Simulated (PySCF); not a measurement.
# CF₃O: a changed input and its effect

System: CF₃O (trifluoromethoxide anion), charge −1, SMILES [O-]C(F)(F)F.
Method of run 1: GIAO PBE0/pcSseg-1 NMR shielding, non-relativistic, IEF-PCM cyclohexane (PySCF 2.14.0).

The geometry comes from this level: PBE0-D3(BJ)/def2-SVP. Text and figures count atoms from 1; the logs count them from 0 in places.

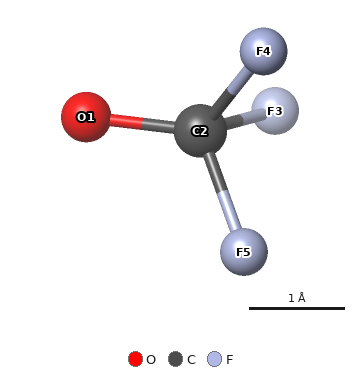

**Figure 1.** The input geometry (ball-and-stick view, seen at a tilt; atoms are numbered from 1 in the order of the input). Bond lengths as drawn: C–F 1.42 Å and C–O 1.22 Å.

**Input file, run 1**
```
{"job": {"kind": "nmr", "xc": "PBE0", "basis": "pcSseg-1", "solvent": "cyclohexane", "pop": true}, "charge": -1, "multiplicity": 1}
O     -0.256377    -0.656127    -1.173367
C     -0.021491    -0.075961    -0.131416
F      0.054196     1.337090    -0.183269
F     -0.943721    -0.256365     0.928252
F      1.197226    -0.386592     0.517072
```

The first line tells a small driver script what to run in PySCF; the rest is the geometry in Å.

Launched with:
```bash
OMP_NUM_THREADS=1 python <driver script> task.json out
```

Hardware: 1 CPU thread, shared host.

**Output (run 1)**
```
coarse grid: 5432 points
cycle   1  E = -412.2818062729  dE =  6.014e-01  |g| = 1.160e+00  |ddm| = 1.885e+00
cycle   2  E = -411.9633008744  dE =  3.185e-01  |g| = 1.826e+00  |ddm| = 1.417e+00
cycle   3  E = -412.4944919362  dE = -5.312e-01  |g| = 2.011e-01  |ddm| = 9.341e-01
cycle   4  E = -412.5002189433  dE = -5.727e-03  |g| = 6.167e-02  |ddm| = 1.298e-01
cycle   5  E = -412.5007419389  dE = -5.230e-04  |g| = 1.627e-02  |ddm| = 3.460e-02
cycle   6  E = -412.5007918012  dE = -4.986e-05  |g| = 2.003e-03  |ddm| = 1.059e-02
cycle   7  E = -412.5007924862  dE = -6.850e-07  |g| = 1.681e-04  |ddm| = 1.016e-03
final grid: 57232 points
cycle   8  E = -412.5606168127  dE = -2.885e-05  |g| = 8.001e-03  |ddm| = 1.191e-02
cycle   9  E = -412.5606051653  dE =  1.165e-05  |g| = 1.172e-02  |ddm| = 8.783e-03
cycle  10  E = -412.5606271369  dE = -2.197e-05  |g| = 7.947e-04  |ddm| = 5.485e-03
cycle  11  E = -412.5606272152  dE = -7.826e-08  |g| = 3.907e-04  |ddm| = 5.679e-04
cycle  12  E = -412.5606272381  dE = -2.293e-08  |g| = 1.906e-05  |ddm| = 1.980e-04
cycle  13  E = -412.5606272381  dE = -5.912e-11  |g| = 3.779e-06  |ddm| = 1.351e-05
converged SCF energy = -412.5606272381

GIAO shielding tensors (ppm)
atom      isotropic    diamagn.    paramagn.     s11        s22        s33       span
  0 O      175.730     401.962    -226.231    170.022    178.330    178.840      8.818
  1 C       57.754     235.313    -177.558     14.782     14.968    143.513    128.732
  2 F      222.327     477.945    -255.618    112.568    162.207    392.206    279.637
  3 F      222.240     477.961    -255.721    112.468    161.963    392.290    279.823
  4 F      222.484     477.898    -255.414    112.937    162.615    391.901    278.964
```

For run 2 the input was changed thus:
```diff
-"solvent": "cyclohexane"
-"pop": true
+"solvent": "water"
+"pop": false
```

What does this change do to the results?

The total energy of run 2 is 30.7 kcal/mol lower: the change of the electrostatic solvation energy at this fixed geometry, without cavity or dispersion terms. The HOMO goes from −4.99 to −7.74 eV. The LUMO goes from 8.26 to 5.64 eV. Of all shieldings, the largest change is that of O1, by +3.6 ppm. The number of SCF iterations is the same.

**Output (run 2)**
```
coarse grid: 5432 points
cycle   1  E = -412.3316640085  dE =  5.516e-01  |g| = 1.158e+00  |ddm| = 1.885e+00
cycle   2  E = -412.0399418280  dE =  2.917e-01  |g| = 1.784e+00  |ddm| = 1.384e+00
cycle   3  E = -412.5452669966  dE = -5.053e-01  |g| = 1.721e-01  |ddm| = 8.880e-01
cycle   4  E = -412.5492881940  dE = -4.021e-03  |g| = 5.847e-02  |ddm| = 1.114e-01
cycle   5  E = -412.5497585001  dE = -4.703e-04  |g| = 1.546e-02  |ddm| = 3.306e-02
cycle   6  E = -412.5498033968  dE = -4.490e-05  |g| = 1.714e-03  |ddm| = 9.967e-03
cycle   7  E = -412.5498038785  dE = -4.817e-07  |g| = 1.766e-04  |ddm| = 8.309e-04
final grid: 57232 points
cycle   8  E = -412.6096099494  dE = -2.899e-05  |g| = 7.976e-03  |ddm| = 1.192e-02
cycle   9  E = -412.6095989899  dE =  1.096e-05  |g| = 1.155e-02  |ddm| = 8.707e-03
cycle  10  E = -412.6096202931  dE = -2.130e-05  |g| = 6.839e-04  |ddm| = 5.318e-03
cycle  11  E = -412.6096203427  dE = -4.963e-08  |g| = 4.053e-04  |ddm| = 5.104e-04
cycle  12  E = -412.6096203675  dE = -2.478e-08  |g| = 2.030e-05  |ddm| = 2.061e-04
cycle  13  E = -412.6096203676  dE = -7.105e-11  |g| = 4.211e-06  |ddm| = 1.623e-05
converged SCF energy = -412.6096203676

GIAO shielding tensors (ppm)
atom      isotropic    diamagn.    paramagn.     s11        s22        s33       span
  0 O      179.360     402.280    -222.920    174.316    181.633    182.129      7.813
  1 C       57.357     235.310    -177.953     15.798     15.981    140.291    124.493
  2 F      220.591     477.701    -257.110    110.875    159.702    391.196    280.321
  3 F      220.507     477.717    -257.210    110.767    159.466    391.288    280.521
  4 F      220.748     477.655    -256.907    111.248    160.104    390.892    279.644
```

**The two runs side by side**

| quantity | run 1 | run 2 |
| --- | --- | --- |
| outcome | converged | converged |
| total energy (hartree) | −412.560627 | −412.609620 |
| HOMO (eV) | −4.99 | −7.74 |
| LUMO (eV) | 8.26 | 5.64 |
| shielding of O1 (ppm) | 175.7 | 179.4 |
| shielding of C2 (ppm) | 57.8 | 57.4 |
| shielding of F3 (ppm) | 222.3 | 220.6 |
| shielding of F4 (ppm) | 222.2 | 220.5 |
| shielding of F5 (ppm) | 222.5 | 220.7 |
| SCF iterations | 13 | 13 |
| basis functions | 85 | 85 |
| wall time (shared host) | 5.4 s | 3.9 s |

Hardware used for the timed runs behind this: one thread of Intel Xeon Platinum 8259CL. The machines were shared with other jobs.
